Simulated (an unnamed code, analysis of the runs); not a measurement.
# Scatterers in a linear C chain, part 4 of 4

Wanted: T(E), conductance and thermopower of the chain with each of a few defects.

unnamed code; DFT RPBE, plane waves, PAW; relaxation of a chain's period (the session's first sound run).

So far, transmission at the energy nearest the Fermi level, one spin: step 5 (the open system, 16 atoms, defect one C replaced by Cs) 0.00216; step 8 (transmission between the leads, 17 atoms, defect Li placed at the side, top site) 1.99.

## 9. Conductance and thermopower from T(E), 17 atoms

This step: Landauer integrals over the computed T(E), interpolated linearly between its energies (analysis of the runs above).

This step gave:

```
conductance at 300 K, interpolated from T(E) : 1.995 G₀
thermopower at 300 K                         : -0.009051 μV/K
Lorenz number over L0                        : 0.9994
```

T(E) held rigid; rough near sharp steps of T(E). Conductance at 300 K against shift of the leads' level:

```csv
shift of the leads' level (eV),conductance at 300 K (G₀)
-1.6,1.99
-1.4,1.99
-1.2,1.99
-1.0,1.99
-0.8,1.99
-0.6,1.99
-0.4,1.99
-0.2,1.99
0.0,1.99
0.2,2.00
0.4,2.00
0.6,2.00
0.8,2.00
1.0,2.00
1.2,1.98
1.4,1.36
1.6,1.84
```

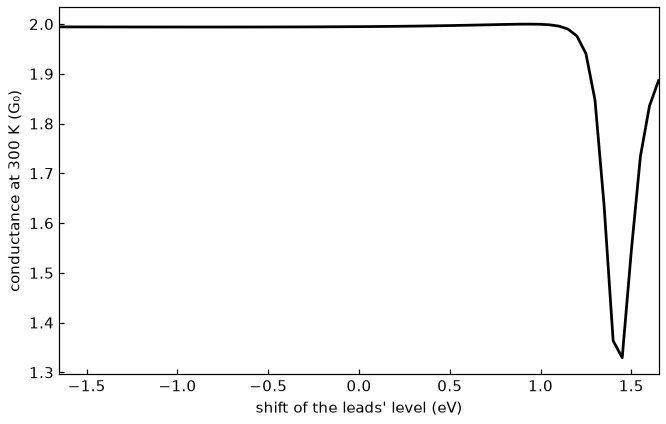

Conductance at 300 K against shift of the leads' level.

T(E) held rigid; rough near sharp steps of T(E). Thermopower at 300 K against shift of the leads' level:

| shift of the leads' level (eV) | thermopower at 300 K (μV/K) |
| --- | --- |
| -0.6 | -0.00126 |
| -0.4 | -0.00292 |
| -0.2 | -0.00549 |
| 0.0 | -0.00905 |
| 0.2 | -0.0141 |
| 0.4 | -0.0203 |
| 0.6 | -0.0269 |
| 0.8 | -0.0264 |
| 1.0 | 0.0510 |
| 1.2 | 1.87 |
| 1.4 | 18.0 |
| 1.6 | -6.01 |

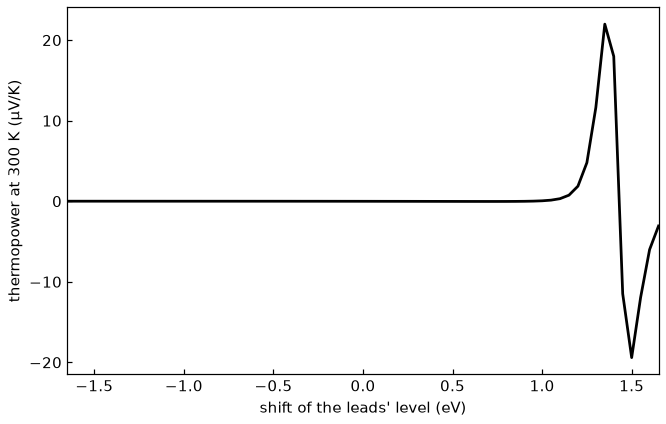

Thermopower at 300 K against shift of the leads' level.

The two levels move by half the bias each and T(E) is held rigid. The current from the zero-bias T(E) by bias:

```csv
bias (V),current from the zero-bias T(E) (μA)
0.000,0
0.100,15.5
0.200,30.9
0.300,46.4
0.400,61.8
0.500,77.3
0.600,92.7
0.700,108
0.800,124
0.900,139
1.000,155
1.100,170
1.200,186
1.300,201
1.400,216
1.500,232
1.600,247
1.700,263
1.800,278
1.900,294
2.000,309
```

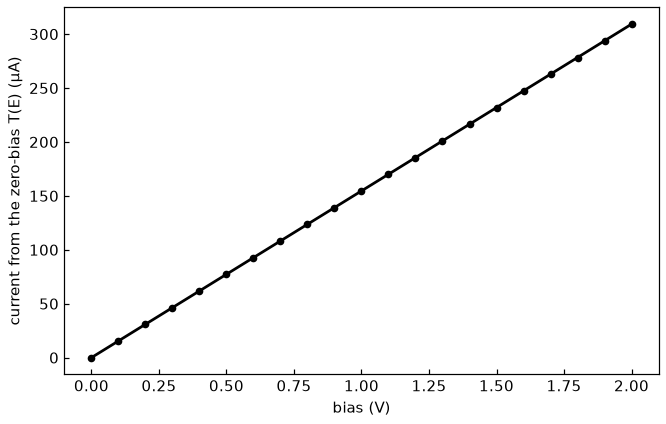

Current from the zero-bias T(E), plotted against bias.

The thermopower is -0.00905 μV/K. The Lorenz ratio is 1.00, where the Wiedemann-Franz law gives 1. Moving the level by up to 0.1 eV either way gives -0.011 to -0.0071 μV/K.

## 10. A repeat with changed settings: output.transmission.temperature = 900.0

This step: DFT RPBE, plane waves, PAW; transmission of a junction in a chain; changed: output.transmission.temperature = 900.0 (unnamed code).

System of this step: linear C chain, one C replaced by Cs. The cell holds 16 atoms: 15 C and 1 Cs. Cell: a = 7.500 Å, b = 7.500 Å, c = 23.612 Å, α = 90.0°, β = 90.0°, γ = 90.0°. Regions: held atoms, 7 atoms (7 C); free atoms, 9 atoms (8 C and 1 Cs). Vacuum lies along a and b. The structure's axis is c.

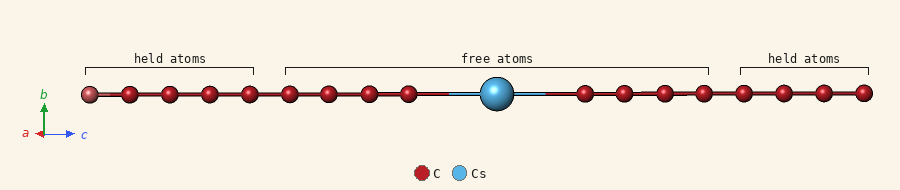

The cell of this step (carbon red, caesium blue). Some periodic images of atoms are drawn too.

The atoms of the transmission run (one C replaced by Cs) are kept and the input is varied, to see whether the result depends on it.

File input.yaml:

```yaml
crystal:
  lattice:
    - [7.5, 0.0, 0.0]
    - [0.0, 7.5, 0.0]
    - [0.0, 0.0, 23.6116434099]
  atoms:
    - { symbol: C, position: [0.5, 0.5, 0.0] }
    - { symbol: C, position: [0.5, 0.5, 0.054495475] }
    - { symbol: C, position: [0.5, 0.5, 0.108990949] }
    - { symbol: C, position: [0.5, 0.5, 0.163486424] }
    - { symbol: C, position: [0.5, 0.5, 0.2179176924] }
    - { symbol: C, position: [0.5, 0.5, 0.2710567648] }
    - { symbol: C, position: [0.5, 0.5, 0.3263541807] }
    - { symbol: C, position: [0.5, 0.5, 0.3798051995] }
    - { symbol: Cs, position: [0.5, 0.5, 0.5] }
    - { symbol: C, position: [0.5, 0.5, 0.6201948005] }
    - { symbol: C, position: [0.5, 0.5, 0.6736458193] }
    - { symbol: C, position: [0.5, 0.5, 0.7289432352] }
    - { symbol: C, position: [0.5, 0.5, 0.7820823076] }
    - { symbol: C, position: [0.5, 0.5, 0.836513576] }
    - { symbol: C, position: [0.5, 0.5, 0.891009051] }
    - { symbol: C, position: [0.5, 0.5, 0.945504525] }
kpoints:
  mp_grid: { grid: [1, 1, 6] }
scf:
  occupations: { method: fermi_dirac, width: 0.05 }
hamiltonian:
  xc: rpbe
output:
  transmission:
    e_range: [-2, 2]
    de: 0.035
    kmesh: [1, 1]
    reduced_basis: true
    leads: [[15, 0]]
    temperature: 900.0
  dos: { projected: true, e_range: [-4, 3] }
  write_potential: true
  write_density: true
  volumetric_format: npy
```

Command:

```
$ dft run input.yaml --threads 4 --pin off --max-ram 8192MiB --backend cpu --events-out ev --progress --plain --runs-dir out
```

Numbers of over 12 decimals in the logs are rounded to 6 here.

Output:

```text
[...]
Crystal: 16 atoms, lattice volume = 1328.155 Å³
Basis set: ecut = 420 eV, 25927 PW (Γ)
Bands: 51, of which v1, the nominal top of the filled ones, is band 35 counted from 1 (34 counted from 0)
Symmetry: 16 space group operations
[...]
k-points: 4 of 6
[...]
SCF iter   1: F=—  HF=-9448.402362 eV  |F-HF|=—  |Δ(HF+E_count)|=         —  Δρ=4.38e-3  dr2=4.51e-1  ethr=1.77e-3  ⟨swp⟩=13.2  Hψ=1354  notcnv=0  defer=13
[...]
SCF iter  13: F=-9448.361016 eV  HF=-9448.361016 eV  |F-HF|=1.09e-8  |Δ(HF+E_count)|=   1.42e-9  Δρ=1.61e-6  dr2=4.23e-8  ethr=1.45e-10  ⟨swp⟩=18.0  Hψ=1173  notcnv=0
SCF 1 converged in 13 iterations: F = -9448.361016 eV  dr2 = 4.23e-8
[...]
transmission: 30 of 180 steps passed
transmission: 60 of 180 steps passed
[...]
transmission: 180 of 180 steps passed
[...]
SCF converged after 13 iterations
Free energy (F): -9448.361016 eV
[...]
Internal energy: -9448.249256 eV  (E = F + TS)
E sigma→0 (E₀):  -9448.305136 eV
Entropy (-TS):   -0.111760 eV (-6.985 meV/atom)
Fermi energy:    -3.169344 eV
[...]
--- Band table (eV) ---
  k-point 0: bands = [... 31 lower, -4.7018, -4.2700, -4.2700, -3.1277, -3.1277, -1.6155, -1.6155, -0.5323, ... 12 higher]
  k-point 1: bands = [... 31 lower, -4.7018, -4.2747, -4.2747, -3.1209, -3.1209, -1.6280, -1.6280, -0.5323, ... 12 higher]
  k-point 2: bands = [... 31 lower, -4.7018, -4.2840, -4.2840, -3.1071, -3.1071, -1.6526, -1.6526, -0.5323, ... 12 higher]
  k-point 3: bands = [... 31 lower, -4.7018, -4.2886, -4.2886, -3.1001, -3.1001, -1.6647, -1.6647, -0.5323, ... 12 higher]
--- Transmission ---
  basis      : 497 plane waves across, 30 finite elements along
  points     : 1, standing for a mesh of 1 x 1
[...]
filled         : 221.6 meV over the level at which it is neutral
    channels       : 2.000000e0 a spin
[...]
junction   : crystal 0 to crystal 0, 0.11 to 22.44 Å
    transmission   : 2.161401e-3 a spin
[...]
conductance    : 2.9847e11 S/m² at 900 K (2.9847e11 on every other energy)
[...]
resistance     : 3.3468e0 Ω µm² beyond half of each lead's own
```

Elapsed: 21 s, on 4 threads of AMD EPYC 7B13 (Zen 3), shared host; peak memory 2 GiB.

Numbers from this step:

```yaml
energy_at_zero_smearing: -9448.3051 eV
transmission_at_the_energy_nearest_the_fermi_level_one_spin: 0.002161
step_of_the_lead_s_hamiltonian: 31.5 meV
conductance_of_the_junction: 0.002167 G₀
```

Transmission, one spin against energy, zero at the Fermi level:

```csv
energy (eV),"transmission, one spin"
-2.0000,7.1e-4
-1.7550,8.9e-4
-1.5100,0.00109
-1.2650,0.00133
-0.9850,0.00160
-0.7400,0.00180
-0.4950,0.00195
-0.2500,0.00207
-0.0050,0.00216
0.2400,0.00228
0.4850,0.00245
0.7650,0.00276
1.0100,0.00318
1.2550,0.00381
1.5000,0.00472
1.7450,0.00605
```

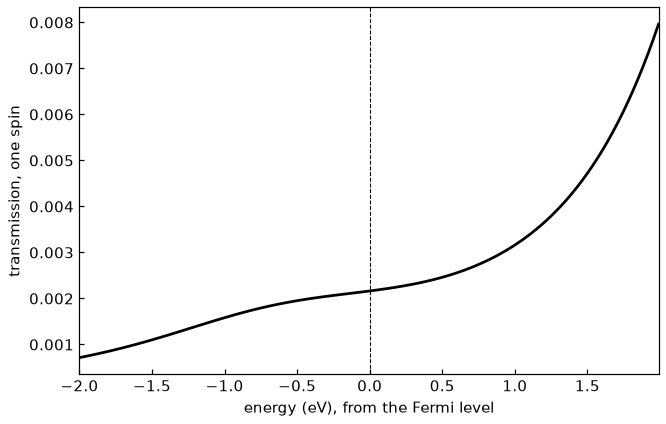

Transmission, one spin against energy.

The open channels of the lead, one spin stays at 2 for energy from -2 to 1.99 eV.

It took 21 s against 23 s for the run it varies, and the conductance is 0.00217 G₀ against 0.00216 G₀.

The transmission at the energy nearest the Fermi level, one spin, channels at the energy nearest the Fermi level, one spin, step of the lead's Hamiltonian and conductance of the junction stay within 0.2 % plus 0.001 of the run it varies.

## 11. Results

| Property | Result |
| --- | --- |
| conductance of the perfect wire | 2.00 G₀ |
| conductance, one C replaced by Cs | 0.00216 G₀ |
| thermopower, one C replaced by Cs | -1.39 μV/K |
| conductance, Li placed at the side, top site | 1.99 G₀ |
| thermopower, Li placed at the side, top site | -0.00905 μV/K |

In words: The lowest conductance comes with one C replaced by Cs (0.00216 G₀) and the highest with Li placed at the side, top site (1.99 G₀). With one C replaced by Cs, 0 % of the conductance of that run's own lead (2.00 G₀) is left, so it blocks most of the current. With Li placed at the side, top site, 100 % of the conductance of that run's own lead (2.00 G₀) is left, so it scatters little at the Fermi level. Transport is coherent and elastic here: the atoms are frozen, so scattering by vibrations plays no part. Adsorbates are named by the site where they were placed; the distances after each relaxation show where they ended. The free region is short: held atoms still bear up to 1.7 eV/Å after a relaxation. Spin-orbit coupling is left out, which matters for the bands of heavy atoms. In 3 runs the program finds the step of the lead's Hamiltonian too large, so longer leads may change the transmission. A cell with an odd number of electrons ran without spin; a level of the scatterer near the Fermi level could split if spin were allowed. The lead's cell of one atom keeps the chain straight and evenly spaced; a zigzag or dimerised form may lie lower.

[Logs are printed without paths, hosts, clocks, repeated set-up lines and the standing remarks that a program may print on its own settings, such as how far it seeks lower states.]

[Hosts, paths, dates, database ids (printed as entryN), source tags and the programs' standing remarks are cut or masked in the printed files.]
